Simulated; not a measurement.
# TlCl (model cell, started as NiAs type): phonons and vibrational spectra, part 2 of 2

Aim: the phonons of TlCl (model cell, started as NiAs type) at a cell relaxed beforehand at this level. After the zone centre comes a 3×3×2 q mesh on a 9×9×6 k mesh.

DFT PBEsol, scalar-relativistic, plane waves, PAW; PAW set soft_1.

So far. Step 2 (Linear response at the zone centre): Before it was imposed, the acoustic sum rule was missed by 9.4e-5 eV/Å² and the charge sum rule by 0.0031 e. Small misses are needed for a sound result but don't prove that mesh and cutoff are converged. The lowest optical mode is real, 26.5 cm⁻¹.

The structure was built from a prototype and need not be the compound's stable phase.

## (3) Response at finite wavevector

Stability and thermal properties need the whole zone. Linear response on a 3×3×2 q mesh gives force constants as far as a supercell of that size would, and the tensors from the zone-centre run are typed in so that the long-range dipole term is interpolated apart.

File input.yaml:

```yaml
crystal:
  lattice:
    - [4.3475330596, 0.0, 0.0]
    - [-2.1737665298, 3.7650740734, 0.0]
    - [0.0, 0.0, 7.7244658152]
  atoms:
    - { symbol: Tl, position: [0.0, 0.0, 0.0] }
    - { symbol: Tl, position: [0.0, 0.0, 0.5] }
    - { symbol: Cl, position: [0.3333333333, 0.6666666667, 0.25] }
    - { symbol: Cl, position: [0.6666666667, 0.3333333333, 0.75] }
kpoints:
  mp_grid: { grid: [9, 9, 6] }
hamiltonian:
  xc: pbesol
  pseudopotentials: { kind: paw, paw: { folder: soft_1 }, xc_functional: pbe }
scf:
  occupations: { method: fixed }
output:
  eigenvalues: true
phonons:
  method: dfpt
  qmesh: [3, 3, 2]
  temperatures: { t_max: 1000, t_step: 50 }
  qpath:
    path:
      - [[0.0, 0.0, 0.0], [0.5, 0.0, 0.0], [0.33333333, 0.33333333, 0.0], [0.0, 0.0, 0.0], [0.0, 0.0, 0.5], [0.5, 0.0, 0.5], [0.33333333, 0.33333333, 0.5], [0.0, 0.0, 0.5]]
      - [[0.5, 0.0, 0.5], [0.5, 0.0, 0.0]]
      - [[0.33333333, 0.33333333, 0.5], [0.33333333, 0.33333333, 0.0]]
    npoints: 10
  non_analytic_term:
    high_frequency_dielectric_tensor: [[4.3705, 0.0, 0.0], [0.0, 4.3705, 0.0], [0.0, 0.0, 5.0644]]
    born_effective_charges:
      - { species: Tl, tensor: [[1.7591, 0.0, 0.0], [0.0, 1.7591, 0.0], [0.0, 0.0, 2.1136]] }
      - { species: Tl, tensor: [[1.7591, 0.0, 0.0], [0.0, 1.7591, 0.0], [0.0, 0.0, 2.1136]] }
      - { species: Cl, tensor: [[-1.7591, 0.0, 0.0], [0.0, -1.7591, 0.0], [0.0, 0.0, -2.1136]] }
      - { species: Cl, tensor: [[-1.7591, 0.0, 0.0], [0.0, -1.7591, 0.0], [0.0, 0.0, -2.1136]] }
    source: "zone-centre run at this cell"
```

Command:

```sh
> dft run input.yaml --threads 4 --pin off --max-ram 10240MiB --backend cpu --events-out ev --progress --plain --runs-dir out
```

Numbers of over 12 decimals in the logs are rounded to 6 here.

Output:

```text
Warning: phonons: the dynamical matrix that this run interpolates holds no multipole term above the dipole-dipole one, and a site of this crystal is no centre of inversion, so its interpolated transverse optical and acoustic branches and sound speeds can stay off near Gamma, and the density of states and the thermodynamics with them. What a run solves at a wave vector of phonons.qpoints, Gamma apart, where the deck admits one, is free of this, and under fd what a larger phonons.supercell samples
[...]
Crystal: 4 atoms, lattice volume = 126.440 Å³
Basis set: ecut = 420 eV, 2467 PW (Γ), exchange–correlation on 60×60×108 points (8 copies of the dense FFT grid, shifted against one another)
Bands: 24, of which v1, the nominal top of the filled ones, is band 20 counted from 1 (19 counted from 0)
Symmetry: 24 space group operations
k-points: 48 of 486
[...]
SCF iter   1: F=—  HF=-24721.966195 eV  |F-HF|=—  |Δ(HF+E_count)|=         —  Δρ=4.12e-2  dr2=4.00e0  ethr=3.10e-3  ⟨swp⟩=5.0  Hψ=4647  notcnv=0  defer=73
[...]
SCF iter  11: F=-24720.603719 eV  HF=-24720.603719 eV  |F-HF|=1.82e-11  |Δ(HF+E_count)|=  4.00e-11  Δρ=2.94e-8  dr2=1.45e-12  ethr=1.00e-12  ⟨swp⟩=8.4  Hψ=7054  notcnv=0
SCF 1 converged in 11 iterations: F = -24720.603719 eV  dr2 = 1.45e-12
[...]
NSCF: frozen V_eff on 48 k-points
[...]
DFPT response loops at q = (0, 0, 0) (fractional): preconditioner auto → Resta (q_TF=auto, 2.252 Å⁻¹)  ε∞=5.8 (no band partly filled); β = 1.00, the filter's whole step (`scf.mixing.beta` (0.50) is not read by the response loops at its default; to damp them type it under 1.00, their step now; it binds the ground state too); Broyden in place of MSR1
[...]
SCF converged after 11 iterations
Free energy (F): -24720.603719 eV
[...]
Internal energy: -24720.603719 eV  (E = F + TS)
E sigma→0 (E₀):  -24720.603719 eV
Fermi energy:    4.544131 eV
[...]
--- Band table (eV; the first three rows and the last of 48) ---
  k-point 0: bands = [... 16 lower, 2.3413, 2.5480, 2.5480, 4.5441, 6.3251, 9.8000, 9.8000, 10.6218]
  k-point 1: bands = [... 16 lower, 2.3556, 2.5346, 2.5346, 4.2663, 6.6905, 9.8304, 9.8304, 10.5232]
  k-point 2: bands = [... 16 lower, 2.4976, 2.4976, 2.6341, 3.7272, 7.4892, 9.6031, 9.9250, 9.9250]
  k-point 47: bands = [... 16 lower, 2.3129, 2.3129, 3.2892, 3.2892, 7.2531, 7.2531, 9.4230, 9.4230]
--- Phonons (Γ-DFPT): 4 representative perturbations + reference (Σ response iterations 12) ---
  ASR residual: 7.931e-5 → 0.000e0 eV/Å²; symmetrization residual: 1.802e-5 eV/Å²
  ASR residual per site (eV/Å²): 1.87e-5 1.87e-5 7.93e-5 7.93e-5
[...]
--- Phonons (arbitrary-q DFPT): 6 irreducible q on the 3×3×2 mesh ---
  q = [0.0000, 0.0000, 0.0000] (star 1, of the zone-centre solve; hermiticity 1.58e-5, symmetrization 5.09e-12): -0.00 0.00 0.00 26.53 26.53 70.43 73.12 79.75 79.75 108.62 108.62 160.64
  q = [0.0000, 0.0000, -0.5000] (star 1, 4 solved perturbations in 350 linear systems a pass and spin channel, the states on 140 of 486 k-point pairs; hermiticity 1.62e-6, symmetrization 9.10e-11): 22.82 22.82 22.82 22.82 49.54 49.54 94.77 94.77 94.77 94.77 165.27 165.27
[...]
sum rule: each row above includes the acoustic sum rule's correction from the zone centre's row sums; it moved no ω² by more than (0.78 cm⁻¹)²
  mesh force constants: q→R imaginary residual 1.78e-16; ASR residual 7.931e-5 → 0.000e0 eV/Å²; symmetrization residual 2.498e-16 eV/Å²
  interpolated dispersion: 94 rows × 12 modes
  density of states and harmonic sums: on the 18×18×8 q-mesh, interpolated from the force constants of a 3×3×2 supercell (with the dipole–dipole term of supplied tensors)
  largest difference from the sums on the solved wave vectors: F 4.50e-2 eV, S 5.52e-5 and C_V 1.02e-5 eV/K
  zero-point energy: 0.051160 eV/cell   skipped modes (ω ≤ 0): 14, of them read as no rigid motion or as one in doubt: 11 (4.745e-2 modes/cell left out, lowest -19.56 cm⁻¹)   left out of the sums: 4.05e-3 of the cell's modes: C_V's classical limit lies that fraction below 3 k_B per atom; for a crystal, a wire or a layer, F and S can be off by more, and a phonons.interpolated_qmesh denser along its periods is the remedy for the sampling
```

Wall time 3.8 min (4 threads of Intel Xeon Platinum 8488C (Sapphire Rapids), shared host); peak memory 2.1 GiB; 15 min of CPU time.

Numbers from this step:

| Property | Result |
| --- | --- |
| sum-rule residual before enforcement | 7.93e-5 eV/Å² |
| lowest frequency on the path | -19.56 cm⁻¹ |
| highest frequency on the path or at a solved wavevector | 166.4 cm⁻¹ |
| lowest mode on the q mesh (acoustic modes at Γ apart) | 11.83 cm⁻¹ |

Frequencies (cm⁻¹) solved at each irreducible wavevector; negative means imaginary. Frequencies by wavevector, by row:

```
q in reciprocal lattice units  star  mode 1  mode 2  mode 3  mode 4  mode 10  mode 11  mode 12
                        0 0 0     1       0       0       0    26.5    108.6    108.6    160.6
                     0 0 -0.5     1    22.8    22.8    22.8    22.8     94.8    165.3    165.3
                   0 0.3333 0     6      15    22.1    30.3    36.3    110.8    121.3    149.5
                0 0.3333 -0.5     6    27.4    27.4      29      29     93.3      132      132
              0.3333 0.3333 0     2    11.8    25.5    34.8    34.8    101.8    101.8    140.9
           0.3333 0.3333 -0.5     2    27.6    27.6    38.9    38.9    105.4    118.4    118.4
```

Interpolated from a 3×3×2 q mesh, with the LO-TO term (at Γ the limit along the path; where Γ stands inside the path, tables give the limit on arrival). The phonon branches at the labelled points (cm⁻¹):

```
    point  branch 1  branch 2  branch 3  branch 4  branch 9  branch 10  branch 11  branch 12
        Γ         0         0         0        26       109        109        157        161
        M       -20        14        19        31        69        116        126        151
        K        12        26        35        35        94        102        102        141
        Γ         0         0         0        26       109        109        157        161
        A        23        23        23        23        95         95        165        165
        L        30        30        38        38        96         96        108        108
        H        28        28        39        39       105        105        118        118
        A        23        23        23        23        95         95        165        165
jump to L        30        30        38        38        96         96        108        108
        M       -20        14        19        31        69        116        126        151
jump to H        28        28        39        39       105        105        118        118
        K        12        26        35        35        94        102        102        141
```

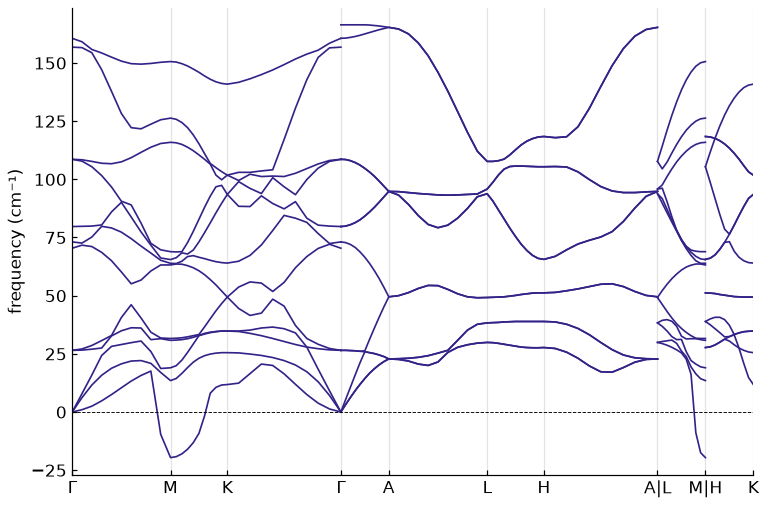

Phonon branches along the path.

The phonon density of states has structure finer than the step of the table below, so its rows give means over 10 cm⁻¹, whole bins alone (the curve runs from -19 to 167 cm⁻¹). Peaks (cm⁻¹: height): 33.0: 0.253, 55.0: 0.138, 79.0: 0.131, 93.0: 0.118, 105.0: 0.120, 117.0: 0.0828, 149.0: 0.0542.

Tetrahedra on a 18×18×8 mesh, mean over bins of 2 cm-1. Interpolated from a 3×3×2 q mesh. The phonon density of states by wavenumber; means over each step:

```
wavenumber (cm⁻¹)  phonon density of states (1/cm⁻¹/cell)
              -10                                  6.4e-4
                0                                 0.00603
               10                                  0.0239
               20                                   0.124
               30                                   0.220
               40                                  0.0683
               50                                  0.0949
               60                                  0.0580
               70                                  0.0778
               80                                   0.116
               90                                  0.0902
              100                                  0.0787
              110                                  0.0643
              120                                  0.0538
              130                                  0.0253
              140                                  0.0373
              150                                  0.0418
              160                                  0.0187
```

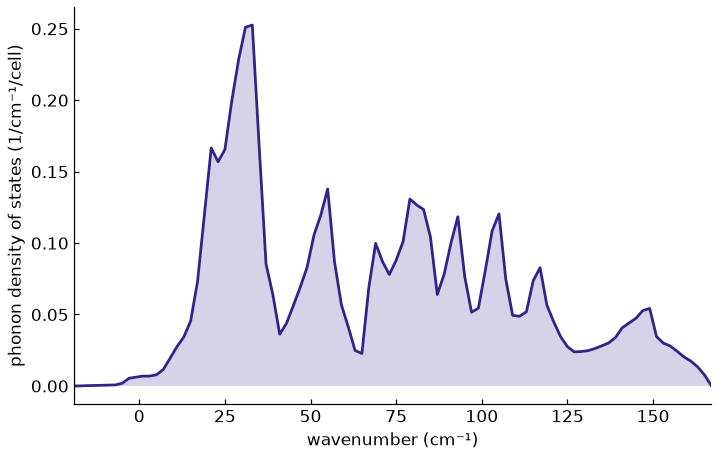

Phonon density of states, plotted against wavenumber.

The partial phonon density of states has structure finer than the step of the table below, so its rows give means over 10 cm⁻¹, whole bins alone (the curve runs from -28 to 181 cm⁻¹). Peaks (cm⁻¹: height): Cl 22.1: 0.0225, 80.0: 0.103, 95.8: 0.0871, 105.0: 0.0927, 116.9: 0.0718, 147.2: 0.0495; Tl 31.3: 0.232, 53.7: 0.113.

Phonopy on the run's constants, 15x15x7 mesh, Gaussian sigma 2.0 cm-1. Interpolated from a 3×3×2 q mesh. Table of partial phonon density of states by wavenumber; means over each step; values in 1/cm⁻¹/cell:

```
wavenumber (cm⁻¹)       Cl       Tl
              -20   3.5e-4   2.5e-4
              -10   6.3e-4   9.9e-4
                0   9.6e-4  0.00401
               10  0.00500   0.0208
               20   0.0181    0.106
               30   0.0138    0.197
               40  0.00560   0.0700
               50  0.00597   0.0869
               60  0.00631   0.0552
               70   0.0506   0.0275
               80   0.0930   0.0173
               90   0.0807  0.00684
              100   0.0792  0.00218
              110   0.0684   7.4e-4
              120   0.0513   4.0e-4
              130   0.0257   2.0e-4
              140   0.0354   5.0e-4
              150   0.0404  0.00173
              160   0.0172  0.00135
              170  0.00149   1.7e-4
```

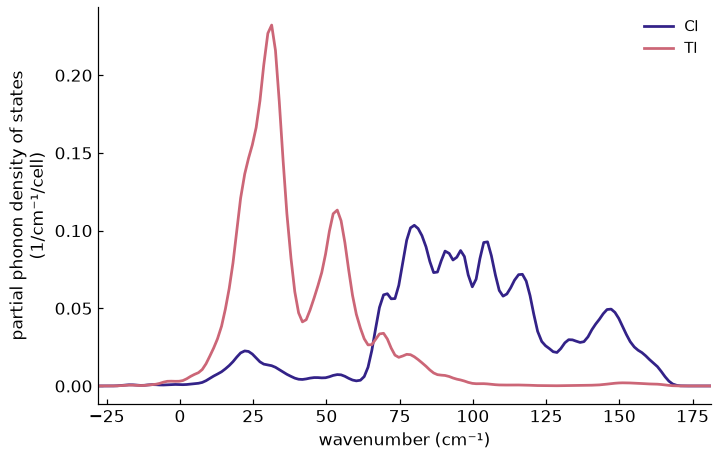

Partial phonon density of states, plotted against wavenumber.

Symmetry leaves 6 wavevectors to solve. The lowest mode among them, the acoustic zeros apart, lies at q = (0.333, 0.333, 0) and is real, 11.8 cm⁻¹. Between them the interpolated path dips to 20i cm⁻¹.

## (4) Another isotope, element Cl, natural mass 35.45 amu

An isotope changes the mass and not the force constants, so no new electronic calculation is needed; the shifts show which modes move this element.

The same force constants with the mass of Cl changed from 35.450 to 36.966 u (phonopy, no LO-TO term). Both lists are sorted by frequency; levels can cross, so a row need not hold one and the same mode. Modes under 3 cm⁻¹ are left out. Isotope shifts, by row, the first 40 of 45 rows:

```
            q  rank  natural mass (cm⁻¹)  changed mass (cm⁻¹)
        0 0 0     4                26.53                26.53
        0 0 0     5                26.53                26.53
        0 0 0     6                70.43                69.19
        0 0 0     7                73.12                73.12
        0 0 0     8                79.75                78.34
        0 0 0     9                79.75                78.34
        0 0 0    10                108.6                106.4
        0 0 0    11                108.6                106.4
        0 0 0    12                160.6                157.3
     0 0 -0.5     1                22.82                 22.8
     0 0 -0.5     2                22.82                 22.8
     0 0 -0.5     3                22.82                 22.8
     0 0 -0.5     4                22.82                 22.8
     0 0 -0.5     5                49.54                49.44
     0 0 -0.5     6                49.54                49.44
     0 0 -0.5     7                94.77                92.88
     0 0 -0.5     8                94.77                92.88
     0 0 -0.5     9                94.77                92.88
     0 0 -0.5    10                94.77                92.88
     0 0 -0.5    11                165.3                162.2
     0 0 -0.5    12                165.3                162.2
   0 0.3333 0     1                14.98                14.93
   0 0.3333 0     2                22.14                22.13
   0 0.3333 0     3                30.26                30.26
   0 0.3333 0     4                36.33                36.31
   0 0.3333 0     5                43.65                43.42
   0 0.3333 0     6                55.38                55.26
   0 0.3333 0     7                72.39                71.16
   0 0.3333 0     8                 79.4                78.25
   0 0.3333 0     9                84.31                82.66
   0 0.3333 0    10                110.8                108.5
   0 0.3333 0    11                121.3                118.8
   0 0.3333 0    12                149.5                146.6
0 0.3333 -0.5     1                27.38                27.36
0 0.3333 -0.5     2                27.38                27.36
0 0.3333 -0.5     3                29.03                28.93
0 0.3333 -0.5     4                29.03                28.93
0 0.3333 -0.5     5                51.42                51.35
0 0.3333 -0.5     6                51.42                51.35
0 0.3333 -0.5     7                82.12                 80.8
```

A mode of this element alone would shift by -2.07 %. The highest zone-centre frequency without the field goes from 160.6 to 157.3 cm⁻¹ (-2.1 %). The product of the frequency ratios over all optical modes at Γ is 0.890; the product rule, (m/m′)^(3k/2) (M′/M)^(3/2) with k = 2 such atoms and M the mass of the cell, gives 0.890.

## (5) Another isotope, element Tl, natural mass 204.38 amu

The same for Tl, from 204.38 to 202.97 u.

The same force constants with the mass of Tl changed from 204.380 to 202.972 u (phonopy, no LO-TO term). Both lists are sorted by frequency; levels can cross, so a row need not hold one and the same mode. Modes under 3 cm⁻¹ are left out. Isotope shifts, by row, the first 40 of 45 rows:

```
            q  rank  natural mass (cm⁻¹)  changed mass (cm⁻¹)
        0 0 0     4                26.53                26.62
        0 0 0     5                26.53                26.62
        0 0 0     6                70.43                70.47
        0 0 0     7                73.12                73.37
        0 0 0     8                79.75                79.79
        0 0 0     9                79.75                79.79
        0 0 0    10                108.6                108.6
        0 0 0    11                108.6                108.6
        0 0 0    12                160.6                160.6
     0 0 -0.5     1                22.82                22.89
     0 0 -0.5     2                22.82                22.89
     0 0 -0.5     3                22.82                22.89
     0 0 -0.5     4                22.82                22.89
     0 0 -0.5     5                49.54                49.69
     0 0 -0.5     6                49.54                49.69
     0 0 -0.5     7                94.77                94.78
     0 0 -0.5     8                94.77                94.78
     0 0 -0.5     9                94.77                94.78
     0 0 -0.5    10                94.77                94.78
     0 0 -0.5    11                165.3                165.3
     0 0 -0.5    12                165.3                165.3
   0 0.3333 0     1                14.98                15.03
   0 0.3333 0     2                22.14                22.22
   0 0.3333 0     3                30.26                30.36
   0 0.3333 0     4                36.33                36.45
   0 0.3333 0     5                43.65                43.76
   0 0.3333 0     6                55.38                55.56
   0 0.3333 0     7                72.39                72.43
   0 0.3333 0     8                 79.4                79.48
   0 0.3333 0     9                84.31                84.33
   0 0.3333 0    10                110.8                110.8
   0 0.3333 0    11                121.3                121.3
   0 0.3333 0    12                149.5                149.5
0 0.3333 -0.5     1                27.38                27.47
0 0.3333 -0.5     2                27.38                27.47
0 0.3333 -0.5     3                29.03                29.12
0 0.3333 -0.5     4                29.03                29.12
0 0.3333 -0.5     5                51.42                51.59
0 0.3333 -0.5     6                51.42                51.59
0 0.3333 -0.5     7                82.12                82.18
```

A mode of this element alone would shift by +0.35 %. The highest zone-centre frequency without the field goes from 160.6 to 160.6 cm⁻¹ (+0.0 %). The product of the frequency ratios over all optical modes at Γ is 1.012; the product rule, (m/m′)^(3k/2) (M′/M)^(3/2) with k = 2 such atoms and M the mass of the cell, gives 1.012.

## (6) Summary of results

```yaml
space_group_within_0p01_a: P6_3/mmc
volume_per_atom: 31.6 Å³
gap_on_the_k_mesh: 1.78 eV
highest_optical_mode_at_the_zone_centre_no_lo_to_term: 161 cm⁻¹
top_of_the_zone_centre_spectrum_with_the_field: 166 cm⁻¹
lowest_optical_zone_centre_mode: 26.5 cm⁻¹
mean_high_frequency_dielectric_constant: 4.60
mean_static_dielectric_constant: 20.7
largest_born_charge_third_of_the_trace: 1.88 e
lowest_mode_on_the_q_mesh_acoustic_modes_at_gamma_apart: 11.8 cm⁻¹
highest_frequency_on_the_path_or_at_a_solved_wavevector: 166 cm⁻¹
imaginary_modes_on_the_3x3x2_q_mesh: none
```

No mode is imaginary at the 6 irreducible wavevectors solved, but between them the interpolated path dips to 19.6i cm⁻¹, so stability is not settled. Without the field, the optical modes at Γ span 27 to 161 cm⁻¹. The highest mode in this list at Γ, 160.6 cm⁻¹, is mostly motion of Cl (100 % of the kinetic energy). With the macroscopic field of the longitudinal modes the top of the zone-centre spectrum lies at 166 cm⁻¹, against 161 cm⁻¹ without it. Lattice motion raises the mean dielectric constant from 4.602 to 20.69. The strongest infrared line is at 80 cm⁻¹. Averaged over orientations, the strongest Raman line at 532 nm and 300 K is at 109 cm⁻¹. The tensors are the static, non-resonant ones, while 532 nm light (2.33 eV) lies above the computed gap. The interpolated path dips to 20i cm⁻¹ between the solved wavevectors, which may come from the interpolation; a denser q mesh would tell. The program warns that the interpolation holds no quadrupole term, so branches close to Γ can be off in this crystal. Spin-orbit coupling is left out, which can matter for the heavy elements here. The PAW files were made for PBE and serve the other functionals too. The starting cell was built on a prototype and not taken from a measurement, so the phase need not exist. These are harmonic frequencies at zero temperature: anharmonic shifts, linewidths and thermal expansion are left out.

[Logs are printed without paths, hosts, clocks, repeated set-up lines and the standing remarks that a program may print on its own settings, such as how far it seeks lower states.]

[Hosts, paths, dates, database ids (printed as entryN), source tags and the programs' standing remarks are cut or masked in the printed files.]
